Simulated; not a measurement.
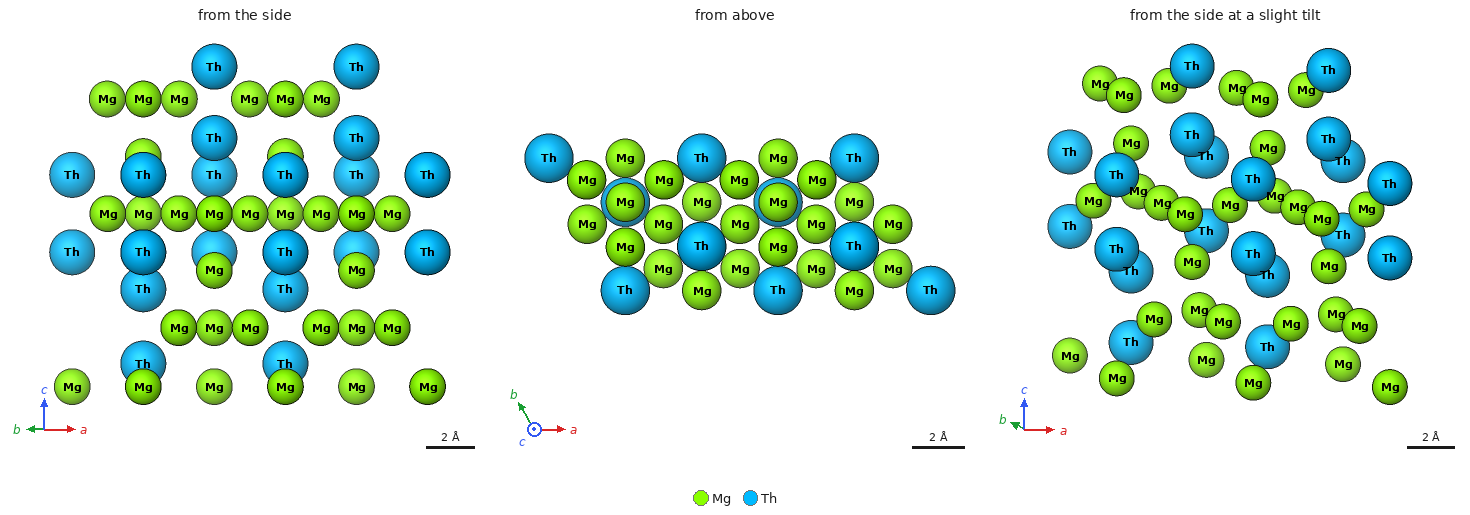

A spheres-only picture of a periodic slab, seen from the side, from above and from the side at a slight tilt. The surface normal points up in side views; the vacuum is left out. 2×1 cells are drawn in the plane, with atoms at the edges repeated.

The cell holds 6 Th, 12 Mg. The slab was cut from bulk ThMg2 (Fd-3m).

Q: Are the two faces alike, and what ends them?

A: The top face ends in Th, the bottom face in Mg. The faces differ, so the slab can carry a dipole.

Q: Give the thickness from the bottom atom to the top atom.

A: About 13 Å from the lowest to the highest atom.

Q: State the number of planes and their content from above.

A: Twelve planes: Th / Mg / Th / Mg / Th / Mg / Th / Mg / Th / Mg / Th / Mg.

Q: On which plane does the slab lie?

A: (1 1 1).

Results below were computed with an electronic-structure code, DFT PBEsol, scalar-relativistic, plane waves, PAW; the settings were a plane-wave cutoff of 420 eV, a 6×6×1 k-point grid, Gaussian smearing of 0.1 eV, no spin polarisation.

Q: What is the work function on either side?

A: 2.96 eV at the top and 3.47 eV at the bottom.

The initial geometry was a structure type filled with these elements by a generator (whether the compound takes this form wasn't checked); a slab was cut from it. The atoms were relaxed in a fixed cell with DFT PBEsol, scalar-relativistic, plane waves, PAW.

Cost: the PBEsol relaxation behind this (18 atoms in its input) took 6.2 min of wall time on 4 threads of Arm Neoverse N1, with a peak memory of 2.4 GiB. Command: `dft run input.yaml --threads 4 --pin off --max-ram 7168MiB --backend cpu --events-out ev --progress --plain --runs-dir out`. The host was shared, so the time is rough. The program was a development build.
